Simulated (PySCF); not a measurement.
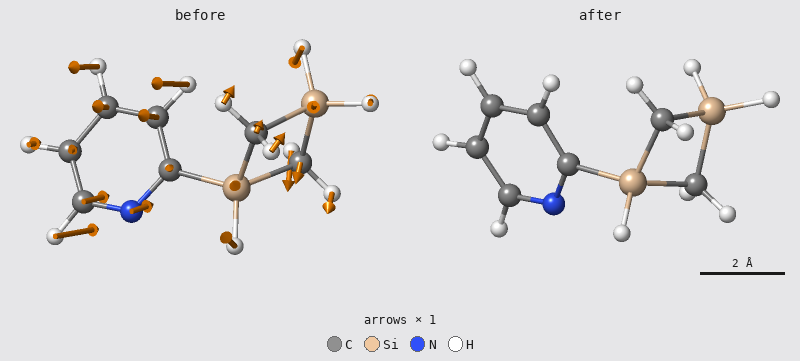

The structure of C$_{7}$H$_{11}$NSi$_{2}$ before (left) and after (right) a relaxation, at one scale. The orange arrows give the displacements, at their true length.

A ball-and-stick model, seen at a tilt.

The start comes from GFN2-xTB. Its atoms were then displaced at random by about 0.01 Å.

The calculation used PySCF 2.14.0, density-fitted response routines, PBE0-D3(BJ)/def2-SVP geometry optimisation, gas phase. 

**Describe what moved and what it gained.**

An H atom moves most after the best rigid fit: 1.80 Å. By element the largest moves are H 1.80 Å, C 1.03 Å, N 0.85 Å, Si 0.52 Å. Near-neighbour distances that change, for instance: H–Si 1.455 → 1.497 Å, C–H 1.061 → 1.103 Å, C–Si 1.856 → 1.890 Å, C–C 1.366 → 1.397 Å. Among the angles between lasting bonds that change: Si–C–Si 92.6° → 87.1°, Si–C–Si 92.0° → 86.9°, C–Si–C 87.0° → 90.9°. Among other motions, torsion angles change about C–Si by about 65°. Over 27 geometry steps the energy falls by 7.31 kcal/mol.

Time and hardware: the PBE0-D3(BJ)/def2-SVP geometry optimisation behind this (21 atoms in its input) took 12 min of wall time on one thread of Arm Neoverse V2, with a peak memory of 1.2 GiB. The host was shared with other jobs.
